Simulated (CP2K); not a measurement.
# Isocyanic acid: bond lengths and angles

Isocyanic acid (CHNO), its geometry optimised with PBE in CP2K. Hydrogen atoms carry no label.

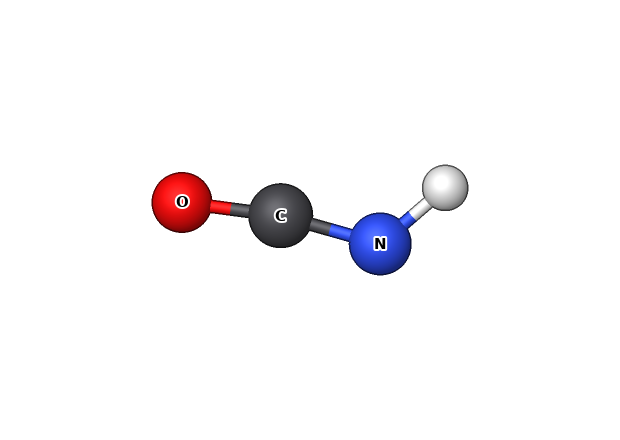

Among the bonds without hydrogen the shortest is a C–O bond with 1.182 Å, the longest an N–C bond with 1.224 Å.

| bond | length (Å) |
| --- | --- |
| N–C | 1.224 |
| C–O | 1.182 |

```
angle  degrees
N–C–O    171.8
```

The run (CP2K, relaxation, PBE, CHNO, 4 atoms, basis TZV2P-MOLOPT) took 62 s on 2 threads of Arm Neoverse V1, shared host.
